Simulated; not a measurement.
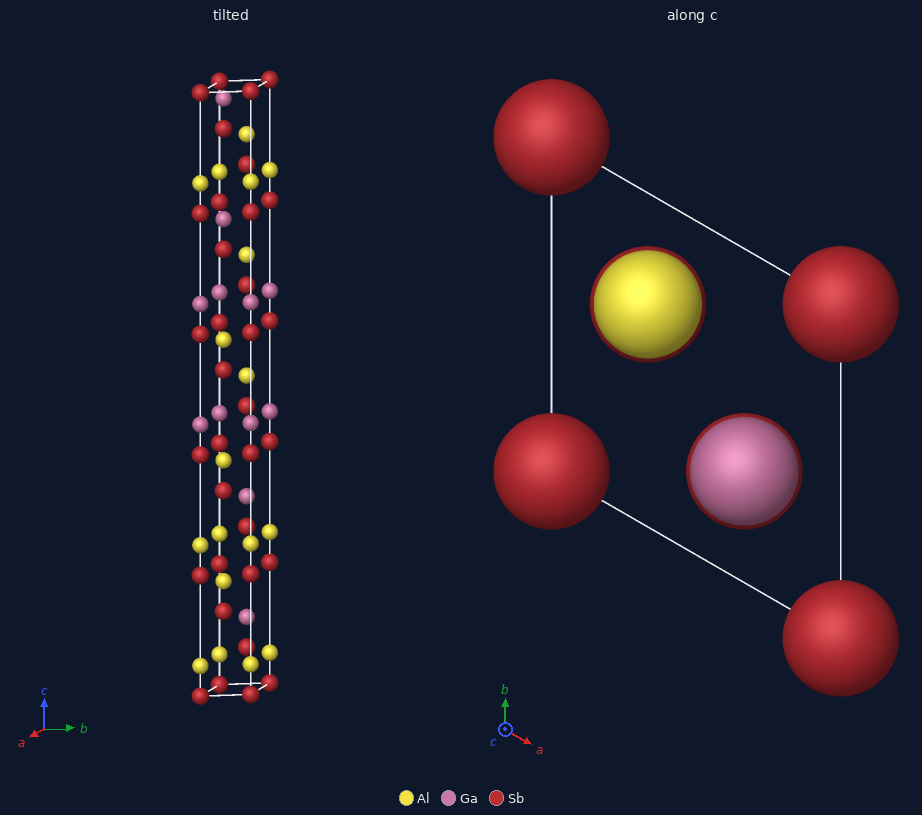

View slightly off an axis and along the c axis, drawn as a spheres-only model. The conventional unit cell is outlined; an atom on or near a face, edge or corner is repeated at each equivalent position.

Al$_{3}$Ga$_{2}$Sb$_{5}$, space group R3m (No. 160), a = 4.40 Å, b = 4.40 Å, c = 53.86 Å, α = 90.00°, β = 90.00°, γ = 120.00°.

All computed values are from DFT PBE, scalar-relativistic, plane waves, PAW. Settings: 420 eV cutoff, k-points about 0.14 Å⁻¹ apart, Gaussian smearing of 0.01 eV, no spin polarisation.

Question: What is the electronic character?

Answer: A semiconductor at this level, with a gap of 0.29 eV, direct.

Provenance: a structure type filled with these elements by a generator (whether the compound takes this form wasn't checked). Earlier steps of the study, as a rule a relaxation of our own, may have changed the cell and positions, so they can lie some per cent off the listed ones. It went into a calculation with the program.

Cost: the run behind this (10 atoms in its input, 3 SCF iterations) needed 2.8 min of wall time on 4 threads of Intel Xeon at 2.5 GHz (Skylake/Cascade Lake), with a peak memory of 2.5 GiB. The host was shared with other jobs. The program was a development build.
